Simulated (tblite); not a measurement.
**Frequency calculation of C$_{5}$H$_{16}$BNSi**

C$_{5}$H$_{16}$BNSi, SMILES CCCN([SiH3])B(C)C, computed with GFN2-xTB harmonic vibrations, gas phase (tblite 0.8.0).

It belongs to a series of runs on one base structure; here: H on C replaced by C2H5.

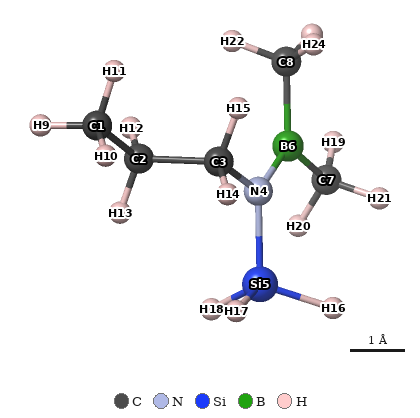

*The input geometry (ball-and-stick view, seen at a tilt; atoms are numbered from 1 in the order of the input).*

Bond lengths as drawn: B–C 1.59 Å, B–N 1.41 Å, C–C 1.52 to 1.53 Å, C–H 1.09 Å, C–N 1.46 Å, H–Si 1.46 to 1.47 Å and N–Si 1.75 Å.

### Input
```
{"job": {"kind": "ir", "xc": "GFN2-xTB", "basis": "xTB"}, "charge": 0, "multiplicity": 1}
C      3.206740     0.484188     0.042168
C      1.856172    -0.183432     0.265129
C      0.807826     0.300814    -0.737172
N     -0.489089    -0.315019    -0.487177
Si    -0.717289    -1.922106    -1.142392
B     -1.441692     0.334409     0.324486
C     -2.809244    -0.401363     0.660683
C     -1.200750     1.808961     0.878438
H      3.942129     0.104569     0.747544
H      3.566013     0.290736    -0.966276
H      3.127090     1.560963     0.175357
H      1.498190     0.027657     1.274944
H      1.954876    -1.267533     0.169795
H      1.143033     0.058117    -1.749871
H      0.715833     1.385606    -0.670440
H     -2.010977    -1.992815    -1.821303
H      0.361472    -2.129581    -2.112141
H     -0.619532    -2.931118    -0.080987
H     -3.327671     0.042070     1.508052
H     -2.676631    -1.459971     0.873641
H     -3.486248    -0.338093    -0.190502
H     -0.310052     1.874573     1.501823
H     -2.036474     2.164034     1.476993
H     -1.065459     2.524097     0.066764
```

The first line tells a small driver script what to run in tblite; the rest is the geometry in Å.

Run on 1 CPU thread, shared host.

Command:
```bash
OMP_NUM_THREADS=1 python <driver script> task.json out
```

### The program's output
```
mode    cm-1     km/mol
  1      50.9      0.38
  2      59.5      0.05
  3      71.6      0.52
  4      86.0      0.16
  5     122.7      0.99
  6     131.8      0.72
  7     150.9      0.02
  8     209.4      1.30
  9     224.2      0.21
 10     295.3      0.95
 11     318.4      1.26
 12     327.5      0.72
 13     390.2      3.46
 14     396.2      2.69
 15     469.5      1.29
 16     582.4     84.54
 17     604.0     78.30
 18     650.2      7.48
 19     744.9      0.60
 20     774.9     12.74
 21     779.3    176.06
 22     789.1    178.13
 23     799.4     28.46
 24     819.8    408.38
 25     867.5      3.28
 26     897.1     13.15
 27     909.3    104.12
 28     932.8     14.82
 29     947.3     22.96
 30    1087.6      6.68
 31    1103.1     10.71
 32    1118.4      0.55
 33    1126.0    122.61
 34    1183.0    117.95
 35    1237.3     20.77
 36    1273.8     14.16
 37    1296.1      7.23
 38    1348.4    227.93
 39    1363.3    189.89
 40    1389.3     29.83
 41    1397.8      4.96
 42    1413.5      1.17
 43    1489.1      1.23
 44    1495.9      0.47
 45    1497.9      0.33
 46    1502.8      2.84
 47    1505.9      1.57
 48    1507.0      1.35
 49    1515.7      1.64
 50    1518.9      0.17
 51    2211.1    350.57
 52    2234.5    315.78
 53    2257.4    246.81
 54    2934.1     39.10
 55    2965.2     36.76
 56    2983.7     17.40
 57    2989.2     53.39
 58    2995.2     36.98
 59    3005.3     42.15
 60    3011.3     43.10
 61    3021.6     46.57
 62    3030.8     53.00
 63    3032.4     12.29
 64    3033.5     48.02
 65    3037.5     68.26
 66    3039.2     31.40
```

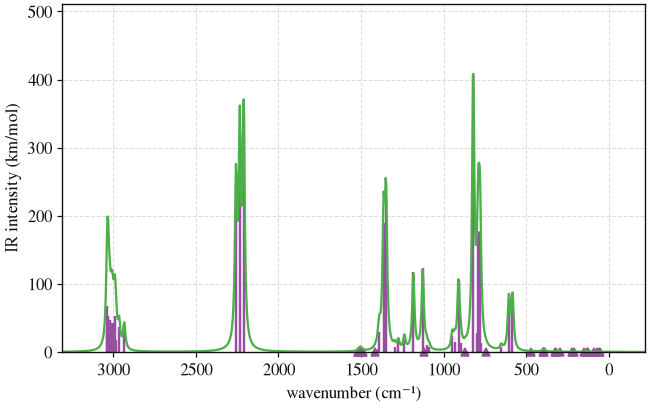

*Harmonic infrared spectrum, unscaled: sticks (degenerate modes added up, dark ones marked on the axis) with a Lorentzian envelope of 16 cm⁻¹ full width, scaled to the tallest stick.*

66 modes from 51 to 3039 cm⁻¹, none imaginary. The strongest line is at 820 cm⁻¹ (408 km/mol).

### Summary

- outcome: converged
- total energy: −675.0044 eV
- zero-point energy: 126.5960 kcal/mol
- wall time: 0.95 s
- peak memory: 0.18 GiB

Hardware: one thread of Arm Neoverse V2. The machine was shared with other jobs.
